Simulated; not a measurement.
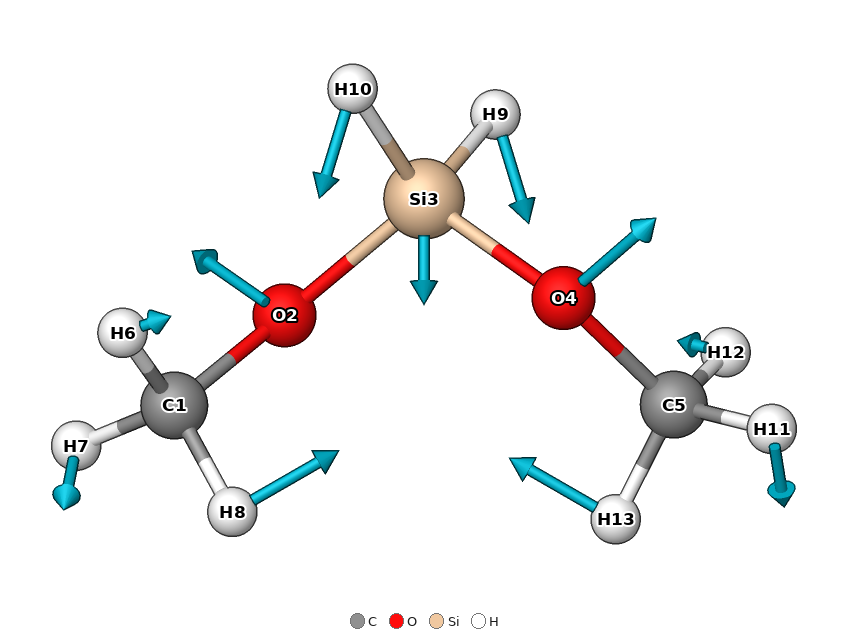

The arrows show one normal mode. Harmonic vibrations computed with RKS PBE0-D4/def2-TZVP at a stationary point of the same level.

### What kind of motion is it?

Mostly angle bending.

### Estimate its harmonic wavenumber.

368 cm⁻¹; it is mode 7 of 33 counted from the lowest.

The PBE0-D4/def2-TZVP vibrational analysis behind this (13 atoms in its input) took 3.4 min on 4 threads of Intel Xeon Platinum 8259CL. The host was shared, so the time is rough. The program was a development build.
